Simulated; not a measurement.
# A thicker film of MgTe (110) from two thinner ones

In a field along its normal an insulating film takes a dipole p. Written as a length, p/(ε₀AE), it should grow by 1 − 1/ε for each ångström added.

How it was computed: unnamed code, plane waves with PAW datasets (the program's set soft_2), LDA; zincblende films relaxed at a bulk in-plane lattice constant near the measured one, then held in weak fields of both signs with a dipole correction (A is the cell's area, E the outer field).

| run | distance between the outer atoms (Å) | p/(ε₀AE) (Å) |
| --- | --- | --- |
| 5 units | 9.277 | 9.863 |
| 8 units | 16.005 | 15.384 |
| 12 units | 24.938 | ? |

Q: Estimate the withheld value from the rows shown.

Two rows fix a line: slope = (15.384 − 9.863) / (16.005 − 9.277) = 0.8206, intercept 2.2503. That slope means ε = 1/(1 − 0.8206) = 5.57. At 24.938 it gives 0.8206 × 24.938 + 2.2503 = 22.714 Å, beyond the rows fitted. Rounding of the rows alone allows about ±0.003 Å there; two rows can't show whether the line holds.

The run itself gives 22.737 Å: a miss of +0.023 Å, or 0.1 % of the value. The length is met to within 1 %, though ε is more sensitive than the length: the two thickest films give ε = 5.65.

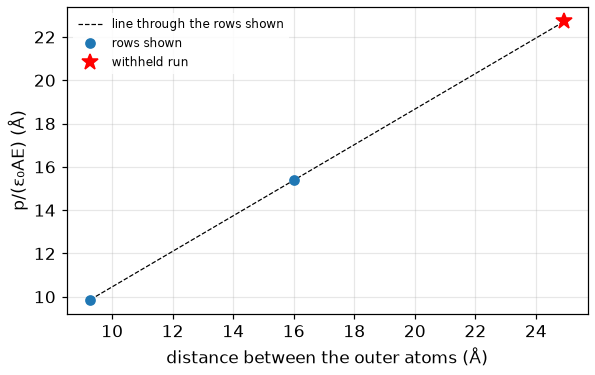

The fit and the withheld run.

**Limits.** This is the electronic response alone. A unit is one step of the cut along the normal (a plane, a pair of planes or a cell), and the layers relax along it, away from their bulk spacing where the functional's lattice constant differs from the one held.

Measured cost of this study's runs, whether or not they are used above (LDA, MgTe, k-mesh 6×4×1, cutoff 420 eV), all on 4 threads of Arm Neoverse N1, shared host:

| run | atoms | runs | wall time |
| --- | --- | --- | --- |
| relaxation of atoms | 10 | 3 | 1.8 to 3 min each |
| SCF | 10 | 3 | 44 to 47 s each |
| relaxation of atoms | 16 | 1 | 8.6 min |
| SCF | 16 | 3 | 1.9 to 2 min each |
| relaxation of atoms | 24 | 3 | 11 to 19 min each |
| SCF and DOS | 24 | 1 | 4.2 min |
| SCF | 24 | 2 | 4.4 min each |
